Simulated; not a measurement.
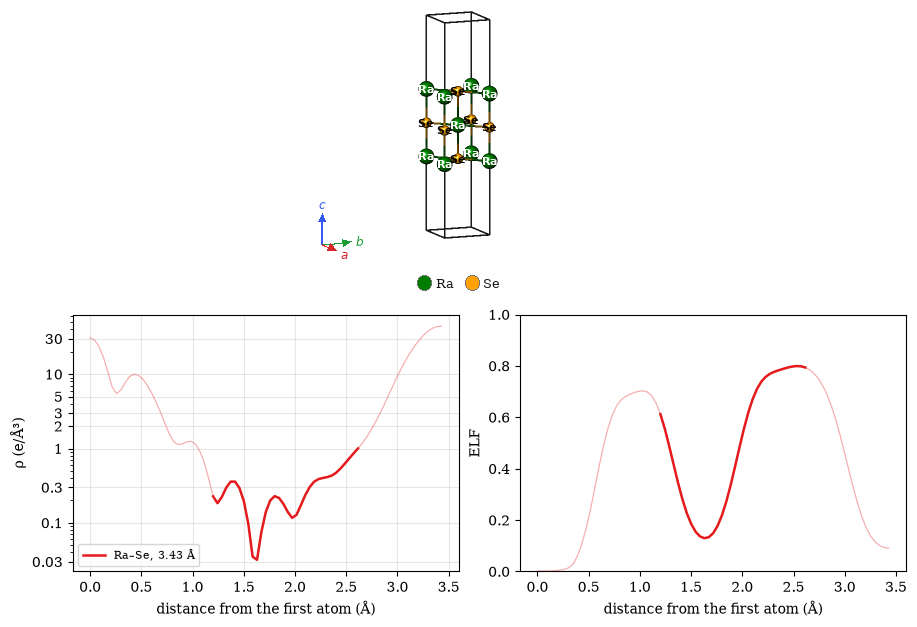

The picture shows: RaSe (slab). Valence pseudo-density and electron localisation function along straight lines between neighbouring atoms. Thin, pale parts lie inside the atomic spheres. The structure is drawn too.

Built by placing these elements on a known structure type.

Level of theory: DFT PBE, scalar-relativistic, plane waves, PAW.

In a PAW calculation such maps are meaningful between the atoms, not at the nuclei.

```yaml
crystal:
  lattice:
    - [4.84922, 0.00000, 0.00000]
    - [0.00000, 4.84922, 0.00000]
    - [0.00000, 0.00000, 21.85784]
  atoms:
    - { symbol: Ra, position: [0.00000, 0.00000, 0.34313] }
    - { symbol: Se, position: [0.50000, 0.50000, 0.34313] }
    - { symbol: Ra, position: [0.50000, 0.50000, 0.50000] }
    - { symbol: Se, position: [0.00000, 0.00000, 0.50000] }
    - { symbol: Ra, position: [0.00000, 0.00000, 0.65687] }
    - { symbol: Se, position: [0.50000, 0.50000, 0.65687] }
```

**What can be read from the curves?**

Ra–Se (3.43 Å): ρ is about 0.14 e/Å³ halfway; the ELF is about 0.15 at the midpoint; no localised pair shows between them.

Cost: the PBE single point behind this (6 atoms in its input) took 48 s (wall time) on 2 threads of Arm Neoverse V1, with a peak memory of 1.8 GiB. The command was `dft run input.yaml --threads 2 --pin off --max-ram 5632MiB --backend cpu --events-out ev --progress --plain --runs-dir out`. The host was shared, and the program was a development build.
